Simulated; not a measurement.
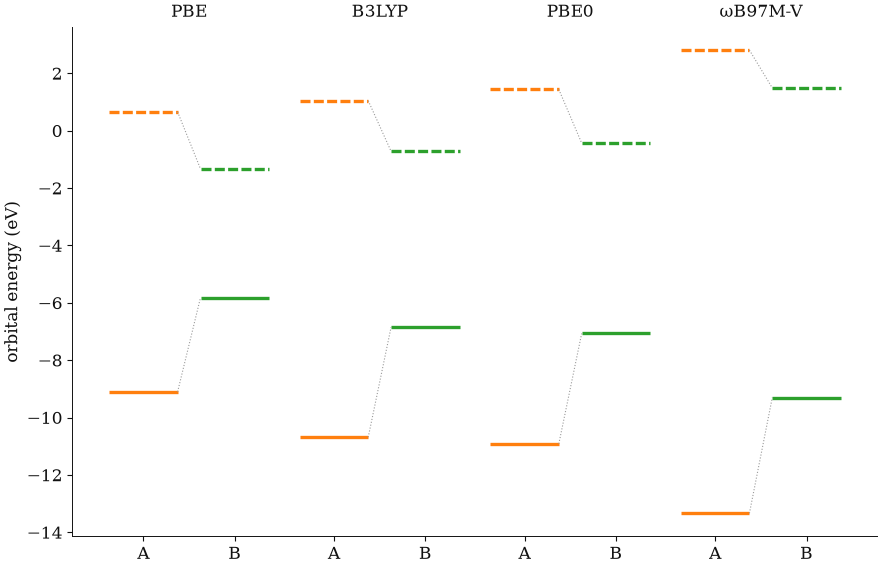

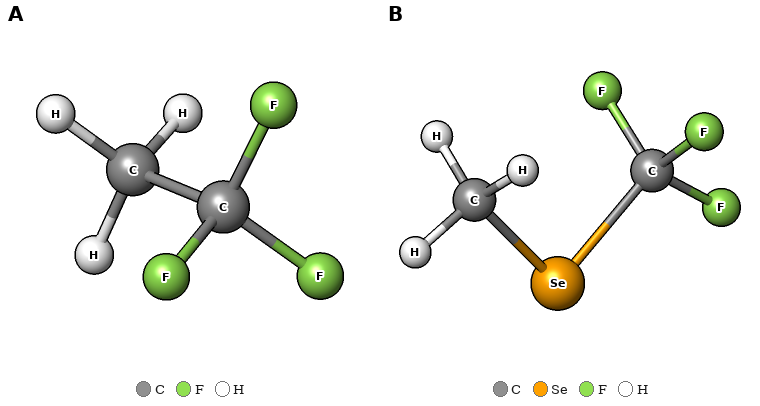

One change: A, C₂H₃F₃ (SMILES CC(F)(F)F), becomes B, C₂H₃F₃Se (SMILES C[Se]C(F)(F)F). CH₃ on C is replaced by CH₃Se (bound through Se). HOMO (solid) and LUMO (dashed) computed in def2-TZVPP at PBE0-D4/def2-TZVP geometries, both minima by their frequencies, gas phase. Empty levels above zero depend strongly on the basis.

### What does the change do to HOMO and LUMO?

PBE: the HOMO rises by 3.28 eV, the LUMO falls by 1.99 eV, and the separation goes from 9.75 to 4.49 eV. B3LYP: the HOMO rises by 3.84 eV, the LUMO falls by 1.77 eV, and the separation goes from 11.73 to 6.13 eV. PBE0: the HOMO rises by 3.85 eV, the LUMO falls by 1.87 eV, and the separation goes from 12.35 to 6.64 eV. ωB97M-V: the HOMO rises by 4.03 eV, the LUMO falls by 1.32 eV, and the separation goes from 16.15 to 10.79 eV.

### Do the functionals agree on the effect?

They agree on the direction for both levels; the HOMO shift lies between 3.28 and 4.03 eV and the LUMO shift between −1.99 and −1.32 eV, while the separations themselves differ by up to 6.4 eV between functionals.
